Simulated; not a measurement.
**A Zn vacancy in rocksalt ZnO, 63 atoms, charge −2**

Aim: the barrier for an atom's jump, from a relaxed start and a climbing-image band; single points by other levels frame it (PBEsol and HSE06).

Program: an electronic-structure code, PAW, plane waves. These are calculated values, not measurements.

### Step 1. The starting cell

63 atoms (32 O, 31 Zn); a = 8.530 Å, b = 8.530 Å, c = 8.530 Å, α = 90.00°, β = 90.00°, γ = 90.00°. All atoms were shaken off their sites by about 0.02 Å along each axis. Defect site 1: (0.500, 0.500, 0.500).

The runs, in order: (2) PBEsol relaxation at the single k point (¼, ¼, ¼), on 1 × NVIDIA GB300 Max-Q with 8 threads of Arm Neoverse-V2; (3) HSE06 single point at the single k point (¼, ¼, ¼), on 1 × NVIDIA GB300 Max-Q with 8 threads of Arm Neoverse-V2; (4) PBEsol band at the single k point (¼, ¼, ¼), on 1 × NVIDIA GB300 Max-Q with 8 threads of Arm Neoverse-V2; (5) HSE06 single point at the single k point (¼, ¼, ¼), on 1 × NVIDIA GB300 Max-Q with 8 threads of Arm Neoverse-V2.

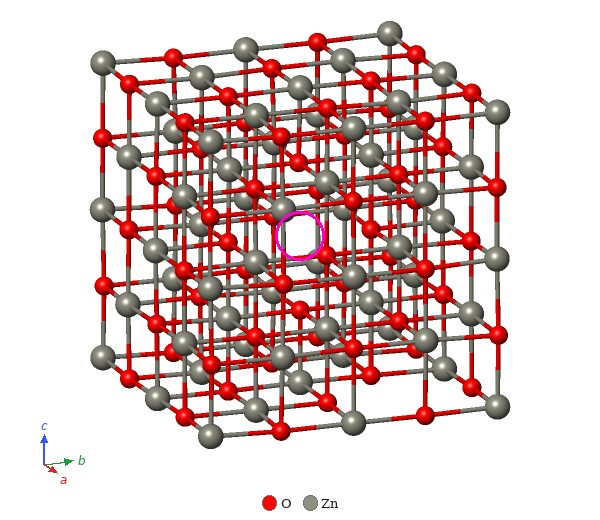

The starting cell, seen slightly off an axis (oxygen red, zinc grey). Rings mark the defect. Atoms on faces are repeated.

### Step 2. Relaxation of the positions (PBEsol)

File in.yaml:

```yaml
crystal:
  lattice:
    - [8.530241, 0.000000, 0.000000]
    - [0.000000, 8.530241, 0.000000]
    - [0.000000, 0.000000, 8.530241]
  atoms:
    - { symbol: O, position: [0.253326, 0.997976, 0.999425] }
    - { symbol: O, position: [0.246133, 0.998552, 0.503169] }
    - { symbol: O, position: [0.245218, 0.497934, 0.000721] }
    - { symbol: O, position: [0.249295, 0.501826, 0.498726] }
    - { symbol: O, position: [0.752223, 0.004615, 0.001918] }
    - { symbol: O, position: [0.751123, 0.002383, 0.499265] }
    - { symbol: O, position: [0.750112, 0.501743, 0.001084] }
    - { symbol: O, position: [0.752550, 0.497514, 0.502135] }
    - { symbol: O, position: [0.999532, 0.246668, 0.995871] }
    - { symbol: O, position: [0.003131, 0.253897, 0.495826] }
    - { symbol: O, position: [0.001774, 0.748321, 0.999265] }
    - { symbol: O, position: [0.998482, 0.749981, 0.496121] }
    - { symbol: O, position: [0.502653, 0.248724, 0.998893] }
    - { symbol: O, position: [0.500468, 0.249552, 0.503446] }
    - { symbol: O, position: [0.500584, 0.747415, 0.001519] }
    - { symbol: O, position: [0.501498, 0.747021, 0.497600] }
    - { symbol: O, position: [0.004620, 0.002863, 0.247501] }
    - { symbol: O, position: [0.000290, 0.999410, 0.748567] }
    - { symbol: O, position: [0.997500, 0.500427, 0.250667] }
    - { symbol: O, position: [0.000386, 0.497711, 0.751931] }
    - { symbol: O, position: [0.500994, 0.000156, 0.251158] }
    - { symbol: O, position: [0.495746, 0.999481, 0.751609] }
    - { symbol: O, position: [0.502198, 0.499838, 0.248722] }
    - { symbol: O, position: [0.494082, 0.497376, 0.747492] }
    - { symbol: O, position: [0.249387, 0.244935, 0.252044] }
    - { symbol: O, position: [0.247124, 0.250874, 0.753104] }
    - { symbol: O, position: [0.251548, 0.748351, 0.249866] }
    - { symbol: O, position: [0.251315, 0.749338, 0.750456] }
    - { symbol: O, position: [0.750464, 0.250866, 0.249059] }
    - { symbol: O, position: [0.746744, 0.249894, 0.751411] }
    - { symbol: O, position: [0.750382, 0.751455, 0.251436] }
    - { symbol: O, position: [0.750881, 0.749933, 0.750626] }
    - { symbol: Zn, position: [0.000677, 0.000762, 0.003466] }
    - { symbol: Zn, position: [0.998785, 0.999443, 0.505396] }
    - { symbol: Zn, position: [0.001595, 0.498434, 0.998926] }
    - { symbol: Zn, position: [0.998234, 0.501050, 0.494542] }
    - { symbol: Zn, position: [0.500389, 0.003266, 0.998318] }
    - { symbol: Zn, position: [0.500692, 0.995767, 0.501326] }
    - { symbol: Zn, position: [0.500350, 0.500439, 0.002922] }
    - { symbol: Zn, position: [0.252800, 0.250549, 0.996560] }
    - { symbol: Zn, position: [0.251297, 0.249589, 0.497891] }
    - { symbol: Zn, position: [0.248363, 0.744820, 0.003521] }
    - { symbol: Zn, position: [0.250077, 0.750642, 0.501657] }
    - { symbol: Zn, position: [0.753615, 0.251673, 0.001659] }
    - { symbol: Zn, position: [0.751171, 0.251652, 0.503147] }
    - { symbol: Zn, position: [0.749316, 0.749945, 0.995248] }
    - { symbol: Zn, position: [0.749005, 0.752978, 0.502761] }
    - { symbol: Zn, position: [0.245141, 0.995835, 0.249197] }
    - { symbol: Zn, position: [0.250497, 0.997436, 0.751656] }
    - { symbol: Zn, position: [0.255341, 0.500508, 0.246004] }
    - { symbol: Zn, position: [0.249392, 0.504901, 0.749177] }
    - { symbol: Zn, position: [0.750753, 0.003263, 0.252139] }
    - { symbol: Zn, position: [0.752450, 0.002089, 0.751263] }
    - { symbol: Zn, position: [0.749516, 0.499913, 0.251016] }
    - { symbol: Zn, position: [0.750791, 0.499482, 0.748903] }
    - { symbol: Zn, position: [0.002307, 0.249802, 0.246806] }
    - { symbol: Zn, position: [0.001030, 0.253614, 0.747572] }
    - { symbol: Zn, position: [0.001069, 0.750483, 0.254040] }
    - { symbol: Zn, position: [0.999563, 0.749340, 0.752295] }
    - { symbol: Zn, position: [0.498029, 0.249879, 0.244359] }
    - { symbol: Zn, position: [0.498283, 0.254016, 0.749919] }
    - { symbol: Zn, position: [0.495856, 0.749182, 0.248117] }
    - { symbol: Zn, position: [0.497895, 0.748990, 0.748895] }
  symmetry: { detect: false }
kpoints:
  mp_grid: { grid: [1, 1, 1], shift: [0.25, 0.25, 0.25] }
hamiltonian:
  xc: pbesol
total_charge: -2
scf:
  occupations: { method: fermi_dirac, width: 0.01 }
relax:
  f_tol: 0.03
  max_steps: 80
  escape_saddle: false
  adjacent_minimum: "off"
output:
  forces: true
  eigenvalues: true
  populations: true
  charged_corrections: { epsilon: 17 }
```

Launch:

```bash
$ dft run in.yaml --threads 8 --pin off --max-ram 118750MiB --runs-dir r --events-out ev --progress --plain --backend cuda --devices 0,
```

From the report of the run (the log itself wasn't saved):

| item | value |
| --- | --- |
| plane waves | 12149 |
| k points | 1 |
| bands | 346 |
| electrons | 566 |
| SCF iterations of the last step | 3 |
| free energy (eV) | -119636.9949 |
| E at zero smearing (eV) | -119636.9949 |
| Fermi energy (eV) | 10.876 |
| largest force (eV/Å) | 0.005 on atom 26 |
| monopole term (eV) | 0.563 |

It took 4.9 s on 1 × NVIDIA GB300 Max-Q with 8 threads of Arm Neoverse-V2, shared host; peak host memory 1.9 GiB.

Step by step:

| accepted step | energy change (eV) | largest force component (eV/Å) | SCF cycles |
| --- | --- | --- | --- |
| 1 | 0.000 | 1.782 | 9 |
| 2 | -1.218 | 0.798 | 6 |
| 3 | -1.654 | 0.121 | 6 |
| 4 | -1.659 | 0.003 | 6 |
| 5 | -1.659 | 0.003 | 3 |

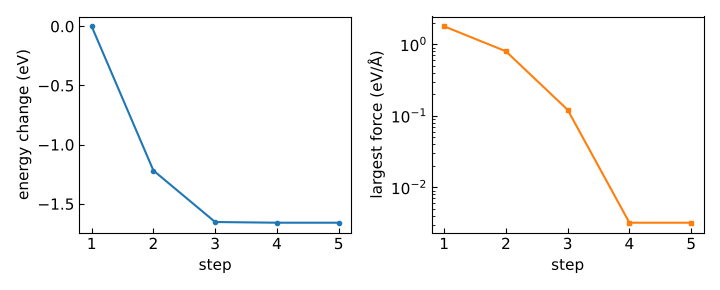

Energy and largest force component along the relaxation.

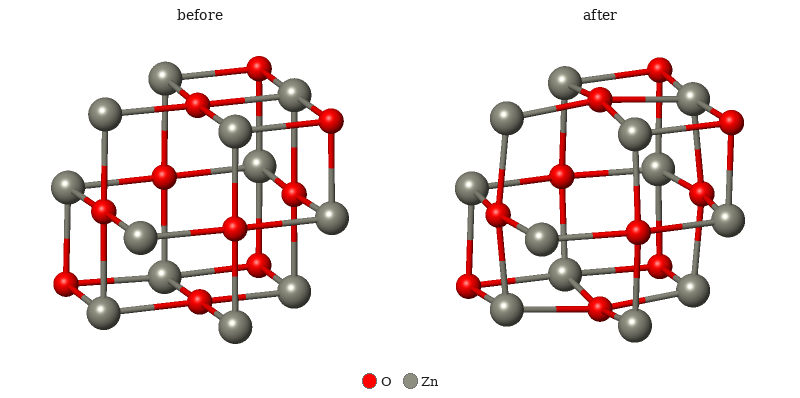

Close-up of the defect before (left) and after (right) the relaxation.

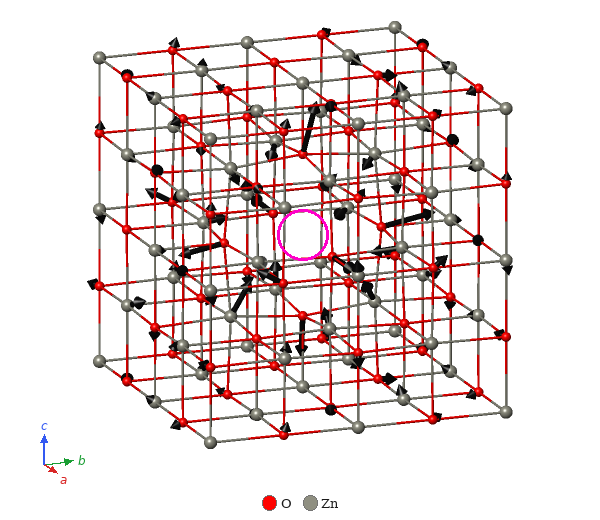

The relaxed cell; black arrows show the larger shifts of the atoms, drawn 10 times longer.

Neighbours of the vacant site, before and after:

| atom | before (Å) | after (Å) | own shift (Å) |
| --- | --- | --- | --- |
| O4 | 2.139 | 2.272 | 0.135 |
| O24 | 2.112 | 2.273 | 0.170 |
| O16 | 2.107 | 2.273 | 0.167 |
| O14 | 2.137 | 2.273 | 0.140 |
| O23 | 2.144 | 2.273 | 0.131 |
| O8 | 2.154 | 2.274 | 0.123 |
| Zn43 | 3.019 | 2.938 | 0.083 |
| Zn62 | 3.023 | 2.938 | 0.093 |

At the single k point (¼, ¼, ¼) the filled levels end at 9.745 eV and the empty ones begin at 12.001 eV, a spacing of 2.26 eV.

### Step 3. Single point with HSE06

File in.yaml:

```yaml
crystal:
  lattice:
    - [8.530241, 0.000000, 0.000000]
    - [0.000000, 8.530241, 0.000000]
    - [0.000000, 0.000000, 8.530241]
  atoms:
    - { symbol: O, position: [0.247947, 0.999984, 0.000033] }
    - { symbol: O, position: [0.245489, 0.999785, 0.499992] }
    - { symbol: O, position: [0.245494, 0.499934, 0.000153] }
    - { symbol: O, position: [0.233628, 0.500064, 0.499871] }
    - { symbol: O, position: [0.752246, 0.999925, 0.999967] }
    - { symbol: O, position: [0.754729, 0.000157, 0.499992] }
    - { symbol: O, position: [0.754677, 0.499963, 0.999779] }
    - { symbol: O, position: [0.766594, 0.499869, 0.500114] }
    - { symbol: O, position: [0.000141, 0.247734, 0.000017] }
    - { symbol: O, position: [0.000251, 0.245380, 0.499978] }
    - { symbol: O, position: [0.000045, 0.752159, 0.999941] }
    - { symbol: O, position: [0.999979, 0.754540, 0.499988] }
    - { symbol: O, position: [0.500089, 0.245364, 0.999867] }
    - { symbol: O, position: [0.500055, 0.233501, 0.500080] }
    - { symbol: O, position: [0.500111, 0.754518, 0.000112] }
    - { symbol: O, position: [0.500189, 0.766461, 0.499921] }
    - { symbol: O, position: [0.000150, 0.000003, 0.247782] }
    - { symbol: O, position: [0.000049, 0.999934, 0.752212] }
    - { symbol: O, position: [0.999863, 0.499934, 0.245376] }
    - { symbol: O, position: [0.000352, 0.499938, 0.754583] }
    - { symbol: O, position: [0.500072, 0.000042, 0.245443] }
    - { symbol: O, position: [0.500103, 0.999868, 0.754572] }
    - { symbol: O, position: [0.500215, 0.499900, 0.233497] }
    - { symbol: O, position: [0.499914, 0.499969, 0.766425] }
    - { symbol: O, position: [0.250075, 0.249919, 0.249967] }
    - { symbol: O, position: [0.249980, 0.249792, 0.750134] }
    - { symbol: O, position: [0.249933, 0.750090, 0.249834] }
    - { symbol: O, position: [0.249923, 0.750093, 0.750144] }
    - { symbol: O, position: [0.750255, 0.249833, 0.249832] }
    - { symbol: O, position: [0.750231, 0.249820, 0.750112] }
    - { symbol: O, position: [0.750236, 0.750109, 0.249860] }
    - { symbol: O, position: [0.750135, 0.749990, 0.750012] }
    - { symbol: Zn, position: [0.000095, 0.999938, 0.999994] }
    - { symbol: Zn, position: [0.000115, 0.999960, 0.499946] }
    - { symbol: Zn, position: [0.000082, 0.499949, 0.999964] }
    - { symbol: Zn, position: [0.000097, 0.499946, 0.500029] }
    - { symbol: Zn, position: [0.500122, 0.999936, 0.000005] }
    - { symbol: Zn, position: [0.500113, 0.999971, 0.500006] }
    - { symbol: Zn, position: [0.500047, 0.499920, 0.999975] }
    - { symbol: Zn, position: [0.251646, 0.251460, 0.000028] }
    - { symbol: Zn, position: [0.256425, 0.256335, 0.500032] }
    - { symbol: Zn, position: [0.251678, 0.748411, 0.999968] }
    - { symbol: Zn, position: [0.256505, 0.743580, 0.499993] }
    - { symbol: Zn, position: [0.748522, 0.251510, 0.000018] }
    - { symbol: Zn, position: [0.743716, 0.256321, 0.500003] }
    - { symbol: Zn, position: [0.748526, 0.748390, 0.999976] }
    - { symbol: Zn, position: [0.743809, 0.743596, 0.499958] }
    - { symbol: Zn, position: [0.251693, 0.999967, 0.251560] }
    - { symbol: Zn, position: [0.251653, 0.999939, 0.748435] }
    - { symbol: Zn, position: [0.256445, 0.499980, 0.256304] }
    - { symbol: Zn, position: [0.256396, 0.499909, 0.743606] }
    - { symbol: Zn, position: [0.748542, 0.999939, 0.251543] }
    - { symbol: Zn, position: [0.748540, 0.999905, 0.748420] }
    - { symbol: Zn, position: [0.743771, 0.499952, 0.256386] }
    - { symbol: Zn, position: [0.743662, 0.499902, 0.743685] }
    - { symbol: Zn, position: [0.000118, 0.251511, 0.251534] }
    - { symbol: Zn, position: [0.000058, 0.251461, 0.748451] }
    - { symbol: Zn, position: [0.000125, 0.748392, 0.251502] }
    - { symbol: Zn, position: [0.000066, 0.748417, 0.748415] }
    - { symbol: Zn, position: [0.500126, 0.256296, 0.256389] }
    - { symbol: Zn, position: [0.500064, 0.256311, 0.743640] }
    - { symbol: Zn, position: [0.500094, 0.743536, 0.256376] }
    - { symbol: Zn, position: [0.500042, 0.743561, 0.743601] }
  symmetry: { detect: false }
kpoints:
  mp_grid: { grid: [1, 1, 1], shift: [0.25, 0.25, 0.25] }
hamiltonian:
  xc: hse06
total_charge: -2
scf:
  occupations: { method: fermi_dirac, width: 0.01 }
output:
  forces: true
  eigenvalues: true
  populations: true
  charged_corrections: { epsilon: 17 }
  eigenstates: { kpoints: [[0.25, 0.25, 0.25]], e_range: [-6.0, 6.0], localisation: true }
```

Launch:

```bash
$ dft run in.yaml --threads 8 --pin off --max-ram 118750MiB --runs-dir r --events-out ev --progress --plain --backend cuda --devices 0,
```

The log of this run was not kept. Its report gave:

| item | value |
| --- | --- |
| plane waves | 12149 |
| k points | 1 |
| bands | 346 |
| electrons | 566 |
| SCF iterations | 19 |
| outer exchange loops | 2 |
| free energy (eV) | -121024.0663 |
| E at zero smearing (eV) | -121024.0663 |
| Fermi energy (eV) | 10.611 |
| largest force (eV/Å) | 0.030 on atom 2 |
| monopole term (eV) | 0.563 |

Wall time 22 s (1 × NVIDIA GB300 Max-Q with 8 threads of Arm Neoverse-V2, shared host); peak host memory 3 GiB.

At the single k point (¼, ¼, ¼) the filled levels end at 8.563 eV and the empty ones begin at 12.651 eV, a spacing of 4.09 eV.

The states next to the gap (eigenstates.tsv), from the top filled level:

| level (eV) | spin | filling | atoms sharing it | main element | its share | largest atom |
| --- | --- | --- | --- | --- | --- | --- |
| -0.36 | both | 2.00 | 38.1 | O | 0.78 | – |
| -0.36 | both | 2.00 | 38.1 | O | 0.78 | – |
| -0.18 | both | 2.00 | 29.3 | O | 0.79 | – |
| -0.17 | both | 2.00 | 29.3 | O | 0.79 | – |
| -0.10 | both | 2.00 | 35.5 | O | 0.80 | – |
| 0.00 | both | 2.00 | 20.6 | O | 0.79 | – |
| 0.00 | both | 2.00 | 20.6 | O | 0.79 | O4 (0.10) |
| 4.09 | both | 0.00 | 61.5 | O | 0.55 | – |

Forces by HSE06 reach 0.03 eV/Å at most on these atoms (on O2).

(Continued in part 2 of 2.)
